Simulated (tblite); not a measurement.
**Run report: C$_{3}$H$_{9}$FSi$_{4}$, frequency calculation**

- system: C$_{3}$H$_{9}$FSi$_{4}$
- method: GFN2-xTB harmonic vibrations, gas phase (tblite 0.8.0)

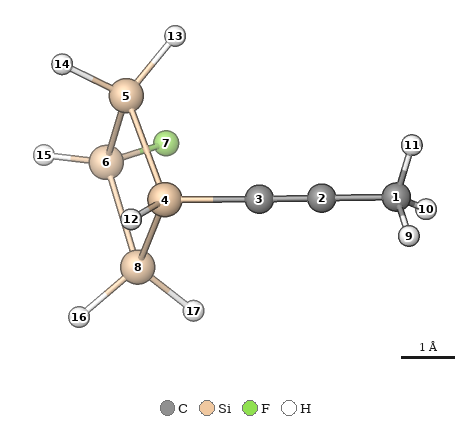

The structure as given in the input (ball-and-stick view, seen at a tilt; atoms are numbered from 1 in the order of the input). Bond lengths as drawn: C–C 1.21 to 1.45 Å, C–H 1.09 Å, C–Si 1.84 Å, F–Si 1.63 Å, H–Si 1.46 to 1.48 Å and Si–Si 2.35 to 2.37 Å.

The input
```
{"job": {"kind": "ir", "xc": "GFN2-xTB", "basis": "xTB"}, "charge": 0, "multiplicity": 1}
C     -3.725338    -1.186424    -0.126322
C     -2.516344    -0.392835    -0.097151
C     -1.514686     0.278991    -0.073695
Si     0.060682     1.238204    -0.033559
Si     1.501898     0.630660     1.751900
Si     3.022811    -0.218214     0.172053
F      3.013599    -1.850038     0.238571
Si     1.669221     0.495647    -1.613391
H     -4.487540    -0.686400    -0.724375
H     -3.518686    -2.163985    -0.562556
H     -4.105973    -1.324707     0.885906
H     -0.399140     2.638963    -0.115423
H      0.980934    -0.275611     2.782942
H      2.019847     1.767786     2.530884
H      4.470338    -0.007402     0.235714
H      2.268893     1.564164    -2.430868
H      1.252487    -0.496769    -2.612007
```

The first line tells a small driver script what to run in tblite; the rest is the geometry in Å.

Run on 1 CPU thread, shared host.

Log
```
mode    cm-1     km/mol
  1      12.1      0.00
  2      25.3      0.78
  3      51.6      0.34
  4      75.8      0.25
  5     134.0      7.18
  6     139.9      5.78
  7     167.6     10.96
  8     183.5     15.75
  9     250.0     11.13
 10     288.2      0.53
 11     310.7      4.31
 12     311.8      2.43
 13     333.5     24.97
 14     353.3      9.20
 15     360.2      0.96
 16     374.9      1.24
 17     394.9      2.84
 18     406.1      6.29
 19     447.4      2.10
 20     464.0     14.25
 21     553.2    303.49
 22     561.5     59.58
 23     573.3     10.17
 24     605.2    776.77
 25     649.9     32.61
 26     687.4     46.48
 27     751.6    143.30
 28     820.8    511.15
 29     837.0      2.62
 30    1015.8      4.57
 31    1016.0      4.44
 32    1099.7      1.26
 33    1384.2      0.97
 34    1452.8      5.56
 35    1453.5      6.36
 36    2108.2    248.03
 37    2143.6    152.44
 38    2150.9    644.45
 39    2188.1    296.28
 40    2190.2    209.32
 41    2211.2    561.82
 42    2307.8    165.33
 43    2996.9     18.91
 44    2997.5     19.52
 45    3005.3     33.94
```

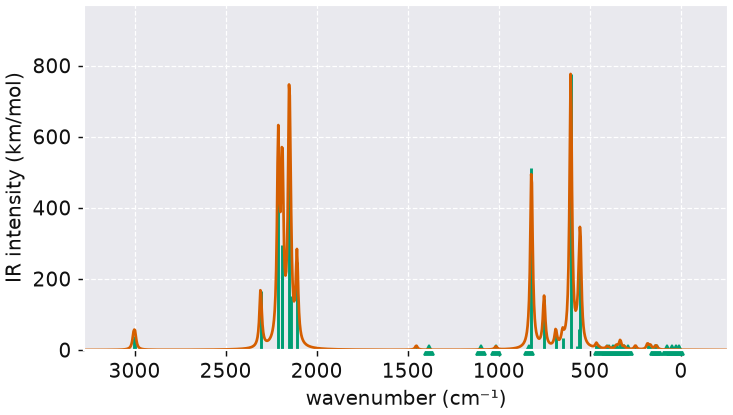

Harmonic infrared spectrum, unscaled: sticks (degenerate modes added up, dark ones marked on the axis) with a Lorentzian envelope of 16 cm⁻¹ full width, scaled to the tallest stick. 45 modes from 12 to 3005 cm⁻¹, none imaginary. The strongest line is at 605 cm⁻¹ (777 km/mol).

Results in brief

| quantity | value |
| --- | --- |
| outcome | converged |
| total energy | −614.8150 eV |
| zero-point energy | 61.2520 kcal/mol |
| peak memory | 0.18 GiB |
